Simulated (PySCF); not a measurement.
**C$_{3}$H$_{7}$FOSi: core-level calculation**

System: C$_{3}$H$_{7}$FOSi.
Method: delta-SCF UKS SCAN, pcX-2 on the ionised atom, pcseg-1 elsewhere, spin-free X2C (PySCF 2.14.0).

It belongs to a series of runs on one base structure; here: H2 added to a C-C multiple bond. Figures and captions count atoms from 1; the log counts them from 0 in places.

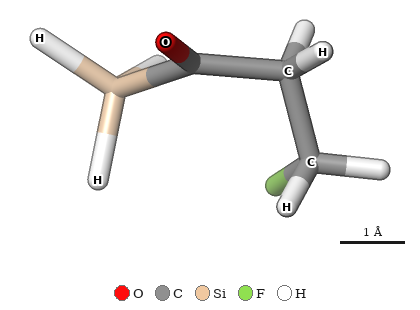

*The input geometry (stick view, seen at a tilt).*

Bond lengths as drawn: C–C 1.52 Å, C–F 1.38 Å, C–H 1.09 Å, C–O 1.21 Å, C–Si 1.93 Å and H–Si 1.46 Å.

**Summary**

- outcome: converged
- hardware: 1 CPU thread, shared host
- wall time: 3.3 min
- peak memory: 0.61 GiB

**Remarks**

The core-hole state is spin-contaminated.

**Input**
```
{"job": {"kind": "xps"}, "charge": 0, "multiplicity": 1}
O      0.725898    -1.283531     1.699678
C      0.534362    -0.679519     0.669901
Si     1.774376     0.667991     0.068758
C     -0.703458    -0.951076    -0.169713
C     -1.582225     0.289343    -0.246926
F     -0.939740     1.291697    -0.934918
H      1.329915     1.938398     0.633983
H      3.076069     0.275458     0.600118
H      1.763168     0.676724    -1.391119
H     -1.281088    -1.768585     0.266587
H     -0.382989    -1.225585    -1.176771
H     -2.512783     0.085376    -0.786613
H     -1.805893     0.683797     0.749306
```

The first line tells a small driver script what to run in PySCF; the rest is the geometry in Å.

Launch command:
```bash
OMP_NUM_THREADS=1 python <driver script> task.json out
```

**Output**
```
ground state, core basis on atom 0 (O), 154 functions
  cycle   1  E = -583.51330746  |g| = 8.75e-01
  cycle   2  E = -582.61626792  |g| = 2.22e+00
  cycle   3  E = -583.63507569  |g| = 2.98e-01
  cycle   4  E = -583.65062395  |g| = 1.44e-01
  cycle   5  E = -583.65413283  |g| = 3.20e-02
  cycle   6  E = -583.65429095  |g| = 1.42e-02
  cycle   7  E = -583.65433507  |g| = 3.22e-03
  cycle   8  E = -583.65433847  |g| = 7.92e-04
  cycle   9  E = -583.65433698  |g| = 1.90e-04
  E(ground) = -583.68950551 Eh
hole in O 1s of atom 0
  cycle   1  E = -563.04591476  |g| = 2.22e+00
[... 9 cycles left out ...]
  E(ion) = -563.92312988 Eh   <S^2> = 0.7663   hole on atom = 1.000   binding energy = 537.870 eV
ground state, core basis on atom 1 (C), 154 functions
[... 6 cycles left out ...]
  E(ground) = -583.66866273 Eh
hole in C 1s of atom 1
[... 16 cycles left out ...]
  E(ion) = -572.90221747 Eh   <S^2> = 0.8541   hole on atom = 1.000   binding energy = 292.970 eV
ground state, core basis on atom 2 (Si), 165 functions
[... 6 cycles left out ...]
  E(ground) = -583.71422201 Eh
hole in Si 1s of atom 2
[... 11 cycles left out ...]
  E(ion) = -515.85856670 Eh   <S^2> = 0.7525   hole on atom = 1.000   binding energy = 1846.446 eV
hole in Si 2p of atom 2
[... 10 cycles left out ...]
  E(ion) = -579.78172283 Eh   <S^2> = 0.7533   hole on atom = 1.002   binding energy = 107.009 eV
  2p3/2 = 106.792 eV   2p1/2 = 107.415 eV
ground state, core basis on atom 3 (C), 154 functions
[... 6 cycles left out ...]
  E(ground) = -583.66432744 Eh
hole in C 1s of atom 3
[... 11 cycles left out ...]
  E(ion) = -572.96255486 Eh   <S^2> = 0.7687   hole on atom = 1.000   binding energy = 291.210 eV
ground state, core basis on atom 4 (C), 154 functions
[... 6 cycles left out ...]
  E(ground) = -583.66646342 Eh
hole in C 1s of atom 4
[... 12 cycles left out ...]
  E(ion) = -572.87721498 Eh   <S^2> = 0.7721   hole on atom = 1.000   binding energy = 293.590 eV
ground state, core basis on atom 5 (F), 154 functions
[... 6 cycles left out ...]
  E(ground) = -583.70935718 Eh
hole in F 1s of atom 5
  cycle   1  E = -557.31370190  |g| = 2.58e+00
  cycle   2  E = -555.38608571  |g| = 2.69e+00
  cycle   3  E = -556.15145000  |g| = 1.89e+00
  cycle   4  E = -558.16112651  |g| = 3.41e-01
  cycle   5  E = -558.18190408  |g| = 2.04e-01
  cycle   6  E = -558.20201009  |g| = 6.83e-02
  cycle   7  E = -558.20338398  |g| = 3.90e-02
  cycle   8  E = -558.20394635  |g| = 1.33e-02
  cycle   9  E = -558.20402275  |g| = 1.20e-03
  cycle  10  E = -558.20402282  |g| = 4.44e-04
  E(ion) = -558.24854387 Eh   <S^2> = 0.7570   hole on atom = 1.000   binding energy = 692.824 eV
```

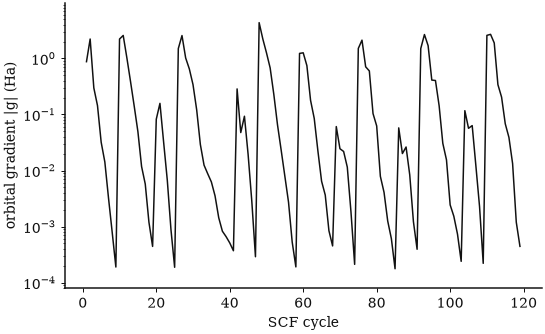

*Convergence of the self-consistent field: orbital gradient |g| against the SCF cycle.*

All cycles printed in the log are drawn one after another.

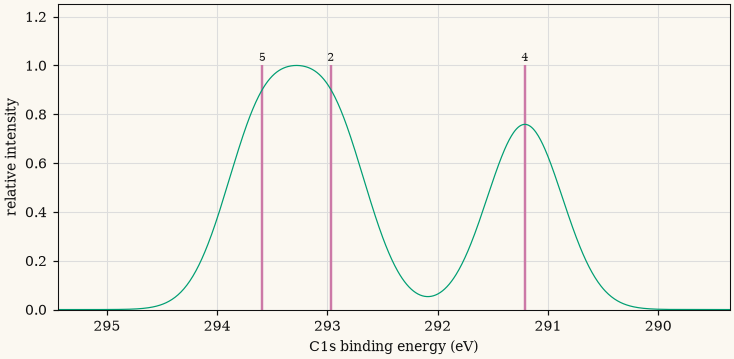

*C1s binding energies by ΔSCF of the atoms computed, labelled by atom number, with a Gaussian envelope of 0.8 eV full width.*

They run from 291.21 eV (atom 4) to 293.59 eV (atom 5).

Hardware used: one thread of Intel Xeon at 2.5 GHz. The machine was shared with other jobs.
